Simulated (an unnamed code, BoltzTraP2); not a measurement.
**KLuSe2 (invented, CuAu-ordered zincblende type): deformation potentials from strained cells**

Wanted: volume and shear deformation potentials of KLuSe2 (invented, CuAu-ordered zincblende type), with elastic constants from the same runs. The cell was relaxed beforehand at this level; its volume lies 21.1 % under that of the starting entry.

Method: DFT PBEsol, scalar-relativistic, plane waves, PAW, in the unnamed code.

## Step 1: The structure

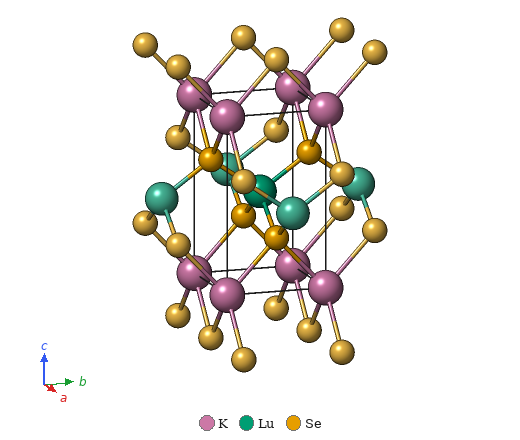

The starting structure, seen slightly off an axis (potassium pink, lutetium teal, selenium orange). Some periodic images of atoms are drawn too.

As a file:

```cif
data_structure
_symmetry_space_group_name_H-M 'P-4m2'
_symmetry_Int_Tables_number 115
_cell_length_a 4.3455
_cell_length_b 4.3455
_cell_length_c 7.6636
_cell_angle_alpha 90.000
_cell_angle_beta 90.000
_cell_angle_gamma 90.000
_cell_volume 144.71
loop_
_atom_site_label
_atom_site_type_symbol
_atom_site_symmetry_multiplicity
_atom_site_Wyckoff_symbol
_atom_site_fract_x
_atom_site_fract_y
_atom_site_fract_z
_atom_site_occupancy
K1 K 1 a 0.00000 0.00000 0.00000 1
Lu1 Lu 1 c 0.50000 0.50000 0.50000 1
Se1 Se 2 g 0.00000 0.50000 0.30082 1
```

## Step 2: Tighter thresholds

The runs that follow take small differences, which need a base closer to rest than an ordinary relaxation gives.

File input.yaml:

```yaml
crystal:
  lattice:
    - [4.3454923398, 0.0, 0.0]
    - [0.0, 4.3454923398, 0.0]
    - [0.0, 0.0, 7.663614254]
  atoms:
    - { symbol: K, position: [0.0, 0.0, 0.0] }
    - { symbol: Lu, position: [0.5, 0.5, 0.5] }
    - { symbol: Se, position: [0.0, 0.5, 0.3008164404] }
    - { symbol: Se, position: [0.5, 0.0, 0.6991835596] }
kpoints:
  mp_grid: { grid: [6, 6, 4] }
hamiltonian:
  xc: pbesol
scf:
  occupations: { method: fixed }
output:
  forces: true
  stress: true
  eigenvalues: true
relax:
  adjacent_minimum: "off"
  f_tol: 0.001
  max_steps: 60
  cell: { stress_tol: 0.01 }
```

The run is started by

```bash
> dft run input.yaml --threads 2 --pin off --max-ram 5120MiB --backend cpu --events-out ev --progress --plain --runs-dir out
```

Numbers of over 12 decimals in the logs are rounded to 6 here.

Output:

```text
Engine: dft, x86_64-unknown-linux-gnu
Pseudopotentials: kind: paw
Pseudopotential: K, paw, valence charge 9, recommended cutoff 420 eV (normal), K.paw
Pseudopotential: Lu, paw, valence charge 25, recommended cutoff 420 eV (normal), Lu.paw
Pseudopotential: Se, paw, valence charge 16, recommended cutoff 420 eV (normal), Se.paw
Functional definition: PBEsol
  exchange = pbesol_x
[...]
F+E_penalty+E_count = -26981.52252218 eV   max|allowed force component| = 7.153e-5 eV/Å   (the final SCF, on the basis selected at the relaxed cell)
  cell:  # Å, volume = 144.8032 Å³
    - [4.344000, 0.0, 0]
    - [0.0, 4.344000, 0.0]
    - [0, 0.0, 7.673589]
  atoms:
    - { symbol: K, position: [0, 0.0, 0] }
    - { symbol: Lu, position: [0.5, 0.5, 0.500000] }
    - { symbol: Se, position: [0, 0.5, 0.300827] }
    - { symbol: Se, position: [0.5, 0.0, 0.699173] }
[key lines of the parts left out:]
SCF converged after 9 iterations
Free energy (F): -26981.522522 eV
Fermi energy:    4.429754 eV
P = ⅓ Tr σ = -0.0014 GPa (-0.014 kbar)
```

Elapsed: 22 s, on 2 threads of Intel Xeon 6975P-C (Granite Rapids), shared host; peak memory 0.55 GiB.

The steps of the relaxation:

| step | energy less that of the first step (eV) | largest force component (eV/Å) | pressure (GPa) | volume (Å³) |
| --- | --- | --- | --- | --- |
| 1 | 0.0000 | 0.0018 | 0.02 | 144.71 |
| 2 | 0.0000 | 0.0050 | -0.01 | 144.80 |
| 3 | 0.0000 | 0.0014 | -0.01 | 144.84 |
| 4 | 0.0000 | 0.0001 | 0.00 | 144.80 |
| 5* | 0.0000 | 0.0001 | 0.00 | 144.80 |

Relaxation steps marked * repeat the geometry before them on a plane-wave basis chosen anew for their cell, so energy and pressure can jump there.

The run keeps the 8 symmetry operations that it works with, so distortions that break them were not tested.

| conventional cell, symmetrised | before | after | change |
| --- | --- | --- | --- |
| a (Å) | 4.345 | 4.344 | -0.0 % |
| b (Å) | 4.345 | 4.344 | -0.0 % |
| c (Å) | 7.664 | 7.674 | +0.1 % |
| volume (Å³/atom) | 36.18 | 36.20 | +0.1 % |

The relaxed structure:

```cif
data_structure
_symmetry_space_group_name_H-M 'P 1'
_symmetry_Int_Tables_number 1
_cell_length_a 4.3440
_cell_length_b 4.3440
_cell_length_c 7.6736
_cell_angle_alpha 90.000
_cell_angle_beta 90.000
_cell_angle_gamma 90.000
_cell_volume 144.80
loop_
_atom_site_label
_atom_site_type_symbol
_atom_site_fract_x
_atom_site_fract_y
_atom_site_fract_z
_atom_site_occupancy
K1 K 0.00000 0.00000 0.00000 1
Lu2 Lu 0.50000 0.50000 0.50000 1
Se3 Se 0.00000 0.50000 0.30083 1
Se4 Se 0.50000 0.00000 0.69917 1
```

Numbers from this step:

- free energy: -26981.5225 eV
- pressure: -0.001445 GPa
- energy per atom: -6745.3806 eV
- volume per atom: 36.20 Å³
- VBM k: 0, 0, 0
- CBM k: 0, 0, 0
- gap on the ground-state mesh: 2.449 eV
- direct gap on the ground-state mesh: 2.449 eV

The cell grew by 0.1 % in volume.

## Step 3: Effective masses

The curvature is taken from levels at small steps around each extremum, in 13 directions and at two step lengths.

File input.yaml:

```yaml
crystal:
  lattice:
    - [4.3440003347, 0.0, 0.0]
    - [0.0, 4.3440003347, 0.0]
    - [0.0, 0.0, 7.6735894782]
  atoms:
    - { symbol: K, position: [0.0, 0.0, 0.0] }
    - { symbol: Lu, position: [0.5, 0.5, 0.5] }
    - { symbol: Se, position: [0.0, 0.5, 0.300826761] }
    - { symbol: Se, position: [0.5, 0.0, 0.699173239] }
kpoints:
  mp_grid: { grid: [6, 6, 4] }
hamiltonian:
  xc: pbesol
scf:
  occupations: { method: gaussian, width: 0.01 }
  n_extra_bands: 10
output:
  eigenvalues: true
  eigenstates:
    kpoints:
      - [0.0, 0.0, 0.0]
      - [0.005530953, 0.0, 0.0]
      - [0.0, 0.005530953, 0.0]
      - [0.0, 0.0, 0.009770318]
      - [0.003910974, 0.003910974, 0.0]
      - [0.003910974, -0.003910974, 0.0]
      - [0.003910974, 0.0, 0.006908658]
      - [0.003910974, 0.0, -0.006908658]
      [... 204 more points cut here ...]
checkpoint:
  read: start.run
  write: ck
  compress: false
  write_wavefunctions: false
  write_every: 100000
```

Output:

```text
Warning: checkpoint.read: basis.xc_grid differs: saved 2, current 1 (points along each axis for each point of the dense box; where the key is left out runs that use forces, runs that use the stress, dielectric runs by a finite field, finite-displacement phonons, runs of phonons.displacement_patterns under a GGA or a meta-GGA, phonons by method: dfpt, dielectric runs by the response, runs on support functions, runs on [...]
[...]
--- Band table (eV; the first three rows and the last of 30) ---
  k-point 0: bands = [... 29 lower, 3.2325, 3.2325, 4.4298, 4.4298, 6.8790, 7.9439, 8.0253, 8.8670, ... 6 higher]
  k-point 1: bands = [... 29 lower, 3.2385, 3.2385, 4.4177, 4.4177, 7.1238, 8.0063, 8.1898, 8.8691, ... 6 higher]
  k-point 2: bands = [... 29 lower, 3.2446, 3.2446, 4.4055, 4.4055, 7.3936, 7.9930, 8.6701, 8.8713, ... 6 higher]
  k-point 29: bands = [... 29 lower, 3.0961, 3.7567, 3.7567, 3.8125, 7.2091, 7.2091, 8.6187, 8.8240, ... 6 higher]
[key lines of the parts left out:]
SCF converged after 2 iterations
Free energy (F): -26981.522546 eV
Fermi energy:    5.654413 eV
```

The job ended after 24 s (2 threads; peak memory 0.9 GiB).

Numbers from this step:

| Quantity | Value |
| --- | --- |
| gap | 2.449 eV |
| least direct gap at the extrema | 2.449 eV |

Principal masses from central differences at 0.008 and 0.03 1/Å; none where several bands meet, where no mass tensor could be fitted or where the gap at the point is too small for a parabola. Band extrema:

| band | point | k1 | k2 | k3 | valleys in the zone | degeneracy | E - E_VBM (eV) | direct gap there (eV) | m1 (m_e) | m2 (m_e) | m3 (m_e) | DOS mass of one valley (m_e) | conductivity mass (m_e) | non-parabolicity (1/eV) |
| --- | --- | --- | --- | --- | --- | --- | --- | --- | --- | --- | --- | --- | --- | --- |
| conduction | Γ | 0 | 0 | 0 | 1 | 1 | 2.449 | 2.449 | 0.333 | 0.333 | 0.543 | 0.392 | 0.382 | - |
| conduction | M | -0.5 | -0.5 | 0 | 1 | 2 | 2.772 | 3.078 | - | - | - | - | - | - |
| valence | Γ | 0 | 0 | 0 | 1 | 2 | 0 | 2.449 | - | - | - | - | - | - |
| valence | M | -0.5 | -0.5 | 0 | 1 | 1 | -0.3057 | 3.078 | 0.903 | 7.26 | 7.26 | 3.63 | 2.17 | - |

The refined gap is 2.449 eV, within a few meV of the value on the ground-state mesh. Spin–orbit coupling is left out, and with these heavy atoms it can move the edges and change the masses.

## Step 4: Strained cell: uniform, +0.5 %

Uniform scaling of the cell gives the volume potentials and the stiffness against it.

The cell differs from the one that the last finished run ended in (a 4.344 → 4.366 Å, b 4.344 → 4.366 Å, c 7.674 → 7.712 Å).

File input.yaml:

```yaml
crystal:
  lattice:
    - [4.3657203364, 0.0, 0.0]
    - [0.0, 4.3657203364, 0.0]
    - [0.0, 0.0, 7.7119574256]
  atoms:
    - { symbol: K, position: [0.0, 0.0, 0.0] }
    - { symbol: Lu, position: [0.5, 0.5, 0.5] }
    - { symbol: Se, position: [0.0, 0.5, 0.300826761] }
    - { symbol: Se, position: [0.5, 0.0, 0.699173239] }
kpoints:
  mp_grid: { grid: [6, 6, 4] }
hamiltonian:
  xc: pbesol
scf:
  occupations: { method: gaussian, width: 0.01 }
  n_extra_bands: 8
output:
  forces: true
  stress: true
  eigenvalues: true
  eigenstates: { kpoints: [[0.0, 0.0, 0.0], [0.5, 0.5, 0.0], [0.0, 0.0, 0.0]] }
  write_potential: true
  volumetric_format: npy
relax:
  adjacent_minimum: "off"
  f_tol: 0.002
  max_steps: 30
```

Output:

```text
[...]
k-point 29: bands = [... 29 lower, 2.9766, 3.6357, 3.6357, 3.7108, 7.0887, 7.0887, 8.4653, 8.6486, ... 4 higher]
--- Relaxed structure (4 steps of the walk, 4 accepted, 0 SCFs on fresh bases) ---
  F+E_penalty+E_count = -26981.51987104 eV   max|allowed force component| = 1.401e-4 eV/Å
  atoms:
    - { symbol: K, position: [0, 0.0, 0.0] }
    - { symbol: Lu, position: [0.5, 0.5, 0.5] }
    - { symbol: Se, position: [0, 0.5, 0.302242] }
    - { symbol: Se, position: [0.5, 0.0, 0.697758] }
[key lines of the parts left out:]
SCF converged after 4 iterations
Free energy (F): -26981.519871 eV
Fermi energy:    5.509084 eV
P = ⅓ Tr σ = -0.3823 GPa (-3.823 kbar)
```

Elapsed: 22 s, on 2 threads; peak memory 0.55 GiB; 42 s of CPU time.

Relaxation path:

| step | energy less that of the first step (eV) | largest force component (eV/Å) |
| --- | --- | --- |
| 1 | 0.0000 | 0.0775 |
| 2 | -0.0006 | 0.0378 |
| 3 | -0.0008 | 0.0000 |
| 4 | -0.0008 | 0.0001 |

Forces are held to the 8 operations that the run works with; a distortion that breaks them can't arise in this run.

The atoms that moved most (Å):

| atom | dx | dy | dz | length |
| --- | --- | --- | --- | --- |
| Se3 | 0.000 | 0.000 | 0.011 | 0.011 |
| Se4 | 0.000 | 0.000 | -0.011 | 0.011 |

The relaxed structure:

```xyz
4
Lattice="4.3657 0.0000 0.0000 0.0000 4.3657 0.0000 0.0000 0.0000 7.7120" Properties=species:S:1:pos:R:3 pbc="T T T"
K     0.0000    0.0000    0.0000
Lu    2.1829    2.1829    3.8560
Se    0.0000    2.1829    2.3309
Se    2.1829    0.0000    5.3811
```

From the run's Fermi level; bands 1 to 33 are filled. Levels at the listed points:

| k1 | k2 | k3 | band 31 (eV) | band 32 (eV) | band 33 (eV) | band 34 (eV) | band 35 (eV) | band 36 (eV) |
| --- | --- | --- | --- | --- | --- | --- | --- | --- |
| 0 | 0 | 0 | -2.404 | -1.207 | -1.207 | 1.207 | 2.331 | 2.382 |
| 0.5 | 0.5 | 0 | -1.877 | -1.877 | -1.501 | 1.57 | 1.57 | 2.74 |
| 0 | 0 | 0 | -2.404 | -1.207 | -1.207 | 1.207 | 2.331 | 2.382 |

The pressure is -0.38 GPa.

## Step 5: Strained cell: uniform, -0.5 %

The opposite sign, so that central differences cancel the even orders.

The cell differs from the one that the last finished run ended in (a 4.366 → 4.322 Å, b 4.366 → 4.322 Å, c 7.712 → 7.635 Å).

Edit input.yaml of step 4 so:

```diff
@@ -2,5 +2,5 @@
   lattice:
-    - [4.3657203364, 0.0, 0.0]
-    - [0.0, 4.3657203364, 0.0]
-    - [0.0, 0.0, 7.7119574256]
+    - [4.322280333, 0.0, 0.0]
+    - [0.0, 4.322280333, 0.0]
+    - [0.0, 0.0, 7.6352215309]
   atoms:
```

Output:

```text
[...]
Crystal: 4 atoms, lattice volume = 142.642 Å³
Basis set: ecut = 420 eV, 2801 PW (Γ), exchange–correlation on 60×60×108 points (8 copies of the dense FFT grid, shifted against one another)
Bands: 41, of which v1, the nominal top of the filled ones, is band 33 counted from 1 (32 counted from 0)
Symmetry: 8 space group operations
[...]
k-point 29: bands = [... 29 lower, 3.2182, 3.8812, 3.8812, 3.9170, 7.3321, 7.3321, 8.7751, 9.0035, ... 4 higher]
--- Relaxed structure (4 steps of the walk, 4 accepted, 0 SCFs on fresh bases) ---
  F+E_penalty+E_count = -26981.51981855 eV   max|allowed force component| = 8.155e-6 eV/Å
  atoms:
    - { symbol: K, position: [0, 0.0, 0] }
    - { symbol: Lu, position: [0.500000, 0.500000, 0.5] }
    - { symbol: Se, position: [0, 0.500000, 0.299433] }
    - { symbol: Se, position: [0.500000, 0.0, 0.700567] }
[key lines of the parts left out:]
SCF converged after 2 iterations
Free energy (F): -26981.519819 eV
Fermi energy:    5.802960 eV
P = ⅓ Tr σ = 0.4080 GPa (4.080 kbar)
```

Elapsed: 23 s, on 2 threads; peak memory 0.54 GiB.

The steps of the relaxation:

| step | energy less that of the first step (eV) | largest force component (eV/Å) |
| --- | --- | --- |
| 1 | 0.0000 | 0.0811 |
| 2 | -0.0006 | 0.0464 |
| 3 | -0.0009 | 0.0000 |
| 4 | -0.0009 | 0.0000 |

The run keeps the 8 symmetry operations that it works with, so distortions that break them were not tested.

The atoms that moved most (Å):

| atom | dx | dy | dz | length |
| --- | --- | --- | --- | --- |
| Se4 | 0.000 | 0.000 | 0.011 | 0.011 |
| Se3 | 0.000 | 0.000 | -0.011 | 0.011 |

Final coordinates:

```cif
data_structure
_symmetry_space_group_name_H-M 'P 1'
_symmetry_Int_Tables_number 1
_cell_length_a 4.3223
_cell_length_b 4.3223
_cell_length_c 7.6352
_cell_angle_alpha 90.000
_cell_angle_beta 90.000
_cell_angle_gamma 90.000
_cell_volume 142.64
loop_
_atom_site_label
_atom_site_type_symbol
_atom_site_fract_x
_atom_site_fract_y
_atom_site_fract_z
_atom_site_occupancy
K1 K 0.00000 0.00000 0.00000 1
Lu2 Lu 0.50000 0.50000 0.50000 1
Se3 Se 0.00000 0.50000 0.29943 1
Se4 Se 0.50000 0.00000 0.70057 1
```

From the run's Fermi level; bands 1 to 33 are filled. Levels at the listed points:

| k1 | k2 | k3 | band 31 (eV) | band 32 (eV) | band 33 (eV) | band 34 (eV) | band 35 (eV) | band 36 (eV) |
| --- | --- | --- | --- | --- | --- | --- | --- | --- |
| 0 | 0 | 0 | -2.441 | -1.242 | -1.242 | 1.242 | 2.247 | 2.359 |
| 0.5 | 0.5 | 0 | -1.926 | -1.926 | -1.56 | 1.524 | 1.524 | 2.774 |
| 0 | 0 | 0 | -2.441 | -1.242 | -1.242 | 1.242 | 2.247 | 2.359 |

The pressure is 0.41 GPa.

First to last step the energy falls by 0.001 eV; the largest move, 0.011 Å, is that of Se3 and 1 other atom alike.

## Step 6: Strained cell: along x, +0.5 %

A stretch along x gives the potentials and stresses for that axis.

The cell differs from the one that the last finished run ended in (a 4.322 → 4.366 Å, b 4.322 → 4.344 Å, c 7.635 → 7.674 Å).

Edit input.yaml of step 5 so:

```diff
@@ -2,5 +2,5 @@
   lattice:
-    - [4.322280333, 0.0, 0.0]
-    - [0.0, 4.322280333, 0.0]
-    - [0.0, 0.0, 7.6352215309]
+    - [4.3657203364, 0.0, 0.0]
+    - [0.0, 4.3440003347, 0.0]
+    - [0.0, 0.0, 7.6735894782]
   atoms:
```

Output:

```text
[...]
Crystal: 4 atoms, lattice volume = 145.527 Å³
Basis set: ecut = 420 eV, 2877 PW (Γ), exchange–correlation on 60×60×108 points (8 copies of the dense FFT grid, shifted against one another)
Bands: 41, of which v1, the nominal top of the filled ones, is band 33 counted from 1 (32 counted from 0)
Symmetry: 4 space group operations
[...]
k-point 47: bands = [... 29 lower, 3.0526, 3.7094, 3.7252, 3.7795, 7.1599, 7.1734, 8.5583, 8.7560, ... 4 higher]
--- Relaxed structure (4 steps of the walk, 4 accepted, 0 SCFs on fresh bases) ---
  F+E_penalty+E_count = -26981.52207493 eV   max|allowed force component| = 1.876e-3 eV/Å
  atoms:
    - { symbol: K, position: [0.0, 0.0, -0.000295381] }
    - { symbol: Lu, position: [0.5, 0.5, 0.499585] }
    - { symbol: Se, position: [0.0, 0.5, 0.301693] }
    - { symbol: Se, position: [0.5, 0.0, 0.699017] }
[key lines of the parts left out:]
SCF converged after 5 iterations
Free energy (F): -26981.522075 eV
Fermi energy:    5.610086 eV
P = ⅓ Tr σ = -0.1211 GPa (-1.211 kbar)
```

The job ended after 28 s (2 threads; peak memory 0.6 GiB).

The steps of the relaxation:

| step | energy less that of the first step (eV) | largest force component (eV/Å) |
| --- | --- | --- |
| 1 | 0.0000 | 0.0632 |
| 2 | 0.0000 | 0.0747 |
| 3 | -0.0003 | 0.0019 |
| 4 | -0.0003 | 0.0019 |

Forces are held to the 4 operations that the run works with; a distortion that breaks them can't arise in this run.

Final coordinates:

```xyz
4
Lattice="4.3657 0.0000 0.0000 0.0000 4.3440 0.0000 0.0000 0.0000 7.6736" Properties=species:S:1:pos:R:3 pbc="T T T"
K     0.0000    0.0000   -0.0023
Lu    2.1829    2.1720    3.8336
Se    0.0000    2.1720    2.3151
Se    2.1829    0.0000    5.3640
```

From the run's Fermi level; bands 1 to 33 are filled. Levels at the listed points:

| k1 | k2 | k3 | band 31 (eV) | band 32 (eV) | band 33 (eV) | band 34 (eV) | band 35 (eV) | band 36 (eV) |
| --- | --- | --- | --- | --- | --- | --- | --- | --- |
| 0 | 0 | 0 | -2.416 | -1.245 | -1.212 | 1.212 | 2.3 | 2.376 |
| 0.5 | 0.5 | 0 | -1.904 | -1.888 | -1.522 | 1.54 | 1.555 | 2.737 |
| 0 | 0 | 0 | -2.416 | -1.245 | -1.212 | 1.212 | 2.3 | 2.376 |

## Step 7: Strained cell: along x, -0.5 %

The opposite sign, so that central differences cancel the even orders.

The cell differs from the one that the last finished run ended in (a 4.366 → 4.322 Å).

Edit input.yaml of step 6 so:

```diff
@@ -2,3 +2,3 @@
   lattice:
-    - [4.3657203364, 0.0, 0.0]
+    - [4.322280333, 0.0, 0.0]
     - [0.0, 4.3440003347, 0.0]
```

Output:

```text
[...]
Crystal: 4 atoms, lattice volume = 144.079 Å³
Basis set: ecut = 420 eV, 2825 PW (Γ), exchange–correlation on 60×60×108 points (8 copies of the dense FFT grid, shifted against one another)
Bands: 41, of which v1, the nominal top of the filled ones, is band 33 counted from 1 (32 counted from 0)
Symmetry: 4 space group operations
[...]
k-point 47: bands = [... 29 lower, 3.1400, 3.7886, 3.8046, 3.8459, 7.2453, 7.2587, 8.6764, 8.8968, ... 4 higher]
--- Relaxed structure (4 steps of the walk, 4 accepted, 0 SCFs on fresh bases) ---
  F+E_penalty+E_count = -26981.52208782 eV   max|allowed force component| = 1.886e-3 eV/Å
  atoms:
    - { symbol: K, position: [0, 0, 0.000310617] }
    - { symbol: Lu, position: [0.5, 0.500000, 0.500411] }
    - { symbol: Se, position: [0, 0.500000, 0.299955] }
    - { symbol: Se, position: [0.5, 0, 0.699323] }
[key lines of the parts left out:]
SCF converged after 5 iterations
Free energy (F): -26981.522088 eV
Fermi energy:    5.715597 eV
P = ⅓ Tr σ = 0.1200 GPa (1.200 kbar)
```

The job ended after 31 s (2 threads; peak memory 0.61 GiB; 62 s of CPU time).

The steps of the relaxation:

| step | energy less that of the first step (eV) | largest force component (eV/Å) |
| --- | --- | --- |
| 1 | 0.0000 | 0.0659 |
| 2 | 0.0000 | 0.0795 |
| 3 | -0.0003 | 0.0018 |
| 4 | -0.0003 | 0.0019 |

The run keeps the 4 symmetry operations that it works with, so distortions that break them were not tested.

Final coordinates:

```xyz
4
Lattice="4.3223 0.0000 0.0000 0.0000 4.3440 0.0000 0.0000 0.0000 7.6736" Properties=species:S:1:pos:R:3 pbc="T T T"
K     0.0000    0.0000    0.0024
Lu    2.1611    2.1720    3.8400
Se    0.0000    2.1720    2.3017
Se    2.1611    0.0000    5.3663
```

From the run's Fermi level; bands 1 to 33 are filled. Levels at the listed points:

| k1 | k2 | k3 | band 31 (eV) | band 32 (eV) | band 33 (eV) | band 34 (eV) | band 35 (eV) | band 36 (eV) |
| --- | --- | --- | --- | --- | --- | --- | --- | --- |
| 0 | 0 | 0 | -2.424 | -1.253 | -1.22 | 1.22 | 2.261 | 2.35 |
| 0.5 | 0.5 | 0 | -1.93 | -1.915 | -1.555 | 1.523 | 1.537 | 2.76 |
| 0 | 0 | 0 | -2.424 | -1.253 | -1.22 | 1.22 | 2.261 | 2.35 |

First to last step the energy falls by 0.000 eV; the largest move, 0.007 Å, is that of Se3.

[end of part 1 of 2]

[Launcher and loader lines and one remark on files are left out of these logs.]

[Logs are printed without paths, hosts, clocks, repeated set-up lines and the standing remarks that a program may print on its own settings, such as how far it seeks lower states.]

[Hosts, paths, dates, database ids (printed as entryN), source tags and the programs' standing remarks are cut or masked in the printed files.]
